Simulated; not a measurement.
GaSb: single-point calculation

System: GaSb (slab, 2 atoms in the cell).
Method: DFT, PBE, dispersion d3bj, plane waves, PAW, no spin polarisation.

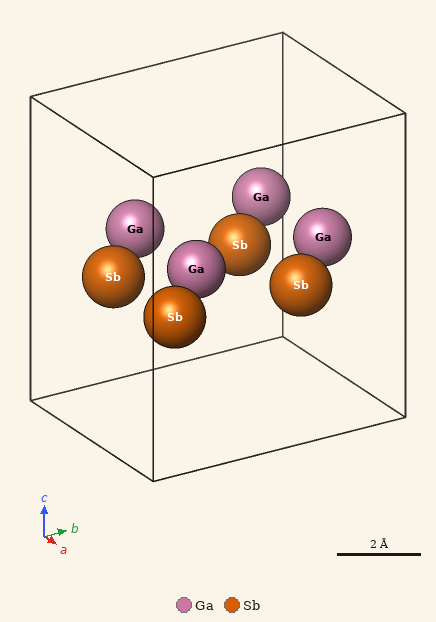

The structure (spheres-only view of the 2 × 2 repeat of the cell, with the vacuum cut short, seen slightly off an axis).

The input
```yaml
crystal:
  lattice:
    - [4.6535912585, 0.0, 0.0]
    - [-2.3267956292, 4.0301282487, 0.0]
    - [0.0, 0.0, 28.0]
  atoms:
    - { symbol: Ga, position: [0.3333333333, 0.6666666667, 0.5106247043] }
    - { symbol: Sb, position: [0.6666666667, 0.3333333333, 0.4893752957] }
  periodic: [true, true, false]
basis:
  ecutwfc: 420
kpoints:
  mp_grid: { grid: [12, 12, 1] }
hamiltonian:
  xc: pbe
  dispersion: d3bj
scf:
  occupations: { method: gaussian, width: 0.01 }
  mixing: { algorithm: msr1, beta: 0.2, ndim: 8 }
output:
  forces: true
  eigenvalues: true
  stress: true
```

Command:
```bash
dft run input.yaml --threads 1 --pin off --max-ram 2560MiB --backend cpu --events-out ev --progress --plain --runs-dir out
```

What the program printed
```
Engine: dft, x86_64-unknown-linux-gnu
Pseudopotentials: kind: paw
Pseudopotential: Ga, paw, valence charge 13, recommended cutoff 420 eV (normal), Ga.paw
Pseudopotential: Sb, paw, valence charge 15, recommended cutoff 420 eV (normal), Sb.paw
Functional definition: PBE
  parameter kappa = 0.804
  parameter beta = 0.06672455060314922
  exchange = pbe_x(kappa = kappa, mu = beta*pi^2/3)
  correlation = pbe_c(beta = beta)
Crystal: 2 atoms, lattice volume = 525.128 Å³
Basis set: ecut = 420 eV, 10311 PW (Γ), exchange–correlation on 64×64×384 points (8 copies of the dense FFT grid, shifted against one another)
Bands: 18, of which v1, the nominal top of the filled ones, is band 14 counted from 1 (13 counted from 0)
Symmetry: 6 space group operations
Space group: P3m1 (ITA 156), of the structure as read, at distance tolerance 8.1e-5 Å
k-points: 19 of 144 (time reversal used)
Non-local potential: Ga, projectors of the file, l = 0: 2, l = 1: 2, l = 2: 3, l = 3: 1
Non-local potential: Sb, projectors of the file, l = 0: 2, l = 1: 2, l = 2: 2, l = 3: 2
PAW form: soft (Blöchl's): semilocal exchange-correlation on the pseudo side does not see the compensation charge
PAW one-centre angular grid: Ga, 590 points (default); XC on 64 Gauss nodes
PAW one-centre angular grid: Sb, 590 points (default); XC on 64 Gauss nodes
Initial density: superposition of atomic densities (neutral atoms: chi_scale 0, normalization atom), corrected by the library's trained network
Initial wavefunctions: pseudopotential atomic-orbital guess
Functional: x = pbe(κ = 0.804, μ = 0.2195149727645171), c = pbe(β = 0.06672455060314922)
SCF iter   1: F=—  HF=-10267.145392 eV  |F-HF|=—  |Δ(HF+E_count)|=         —  Δρ=1.10e-3  dr2=2.39e-2  ethr=1.77e-3  ⟨swp⟩=10.1  Hψ=2301  notcnv=0
preconditioner: auto → LDOS  [insulator: Δε(μ)=0.612 eV  Ē_g=13.336 eV  σ=0.010 eV  W_gap=0.50  n_scr=44 (ndim 8)  ℏωp=6.9 eV  f_vac=0.816  D(μ)=1.57/eV (n_scr^D=6)  ε∞_Penn≈1.3  β=0.2 kept]
SCF iter   2: F=—  HF=-10267.141590 eV  |F-HF|=—  |Δ(HF+E_count)|=   3.80e-3  Δρ=8.39e-4  dr2=1.35e-2  ethr=8.52e-5  ⟨swp⟩=2.9  Hψ=704  notcnv=0
SCF iter   3: F=—  HF=-10267.140732 eV  |F-HF|=—  |Δ(HF+E_count)|=   8.58e-4  Δρ=3.84e-4  dr2=7.77e-4  ethr=4.81e-5  ⟨swp⟩=5.1  Hψ=755  notcnv=0
SCF iter   4: F=—  HF=-10267.140621 eV  |F-HF|=—  |Δ(HF+E_count)|=   1.11e-4  Δρ=2.05e-4  dr2=2.46e-4  ethr=2.78e-6  ⟨swp⟩=3.6  Hψ=673  notcnv=0
SCF iter   5: F=—  HF=-10267.140674 eV  |F-HF|=—  |Δ(HF+E_count)|=   5.27e-5  Δρ=6.93e-5  dr2=3.32e-5  ethr=8.78e-7  ⟨swp⟩=3.8  Hψ=746  notcnv=0
SCF iter   6: F=—  HF=-10267.140704 eV  |F-HF|=—  |Δ(HF+E_count)|=   3.04e-5  Δρ=3.78e-5  dr2=5.72e-6  ethr=1.19e-7  ⟨swp⟩=3.0  Hψ=627  notcnv=0
SCF iter   7: F=—  HF=-10267.140705 eV  |F-HF|=—  |Δ(HF+E_count)|=   7.84e-7  Δρ=8.95e-6  dr2=4.31e-7  ethr=2.04e-8  ⟨swp⟩=2.8  Hψ=709  notcnv=0
SCF iter   8: F=-10267.140705 eV  HF=-10267.140705 eV  |F-HF|=3.52e-8  |Δ(HF+E_count)|=   4.36e-7  Δρ=3.67e-6  dr2=6.08e-8  ethr=3.57e-10  ⟨swp⟩=11.8  Hψ=1921  notcnv=0
SCF 1 converged in 8 iterations: F = -10267.140705 eV  dr2 = 6.08e-8
  greatest PAW one-centre occupation: 0.995 electrons in one spin orbital (limit 2), on the Sb atom at site 1 (counted from 0), in its partial waves of l = 2
SCF converged after 8 iterations
Free energy (F): -10267.140705 eV
Harris-Foulkes:  -10267.140705 eV  (|F-HF|=3.52e-8)
Internal energy: -10267.140627 eV  (E = F + TS)
E sigma→0 (E₀):  -10267.140666 eV
Entropy (-TS):   -0.000078 eV (-0.039 meV/atom)
Fermi energy:    -4.930160 eV
--- Per-component energies (eV) ---
  E_band       = -597.245137
  E_kinetic    = 318.166181
  E_local      = -27813.161531  (includes V_loc(G=0)·N_el)
  E_nonlocal   = 785.135332
  E_hartree    = 13582.865491
  E_xc         = -204.796803
  E_vxc        = -150.245529  (∫ρ·V_xc dr)
  E_paw        = -6562.415268  (= ΣΔE_a)
  E_vpaw       = -902.890795  (= ΣTr[D̂ρ^β])
  E_aug_tail   = -0.000120  (compensation charges beyond the density's cutoff)
  E_ewald      = 9627.306921
  E_disp       = -0.240831  (pairwise vdW)
  E_smearing   = -0.000078  (= −TS)
  E_closure    = 0.000000  (closes the sum)
  Σ components = -10267.140705   (vs F -10267.140705, Δ=0.00e0)
--- Forces (eV/Å), atoms counted from 1 ---
  atom   1  Ga    -0.00000000    -0.00000000    -0.00431082
  atom   2  Sb     0.00000000     0.00000000     0.00432664
  max |Σ_I F_I| component: 1.58e-5 eV/Å
--- 2D stress c σ (N/m, compression-positive) ---
       -2.442673       0.000000       0.000000
        0.000000      -2.442673       0.000000
        0.000000       0.000000       0.000000
  P = ½ c Tr σ = -2.4427 N/m
--- Band table (eV; the first three rows and the last of 19) ---
  k-point 0: bands = ["-33.1470", "-33.1470", "-33.0811", "-33.0811", "-33.0710", "-19.6243", "-19.5765", "-19.5765", "-19.5138", "-19.5138", "-14.3721", "-7.3924", "-5.3322", "-5.3322", "-5.1074", "-1.7637", "-1.2267", "-1.2267"]
  k-point 1: bands = ["-33.1470", "-33.1469", "-33.0811", "-33.0811", "-33.0709", "-19.6236", "-19.5769", "-19.5765", "-19.5143", "-19.5131", "-14.3235", "-7.5935", "-5.8787", "-5.4290", "-4.3685", "-1.7556 (-1.7556°)", "-1.3013", "-1.0251"]
  k-point 2: bands = ["-33.1471", "-33.1466", "-33.0812", "-33.0811", "-33.0707", "-19.6215", "-19.5780", "-19.5767", "-19.5155", "-19.5111", "-14.1810", "-8.1970", "-6.0827", "-5.6625", "-3.7124", "-1.8103 (-1.8102°)", "-1.2188", "-0.4876"]
  k-point 18: bands = ["-33.1465", "-33.1461", "-33.0815", "-33.0814", "-33.0697", "-19.6100", "-19.5837", "-19.5783", "-19.5219", "-19.5021", "-13.1120", "-10.6329", "-7.4450", "-4.9302", "-3.6063", "-0.4723", "-0.1266", "0.2670"]
  ° read free of the cell's end (the report's vacuum.weakly_bound_levels)
```

Results in brief

| quantity | value |
| --- | --- |
| outcome | converged |
| electrons treated | 28 |
| free energy | −10267.1407 eV |
| Fermi energy | −4.930 eV |
| gap on the k-point mesh | none (metallic) |
| largest force (length of the vector) | 0.004 eV/Å |
| hardware | 1 thread of Intel Xeon (Granite Rapids), 32 GiB of memory available, shared host |
| wall time | 9.4 s |
| peak memory | 0.62 GiB |

Remarks

Settings chosen away from the usual ones: scf.mixing.algorithm set to msr1; scf.mixing.beta set to 0.2; scf.mixing.ndim set to 8.
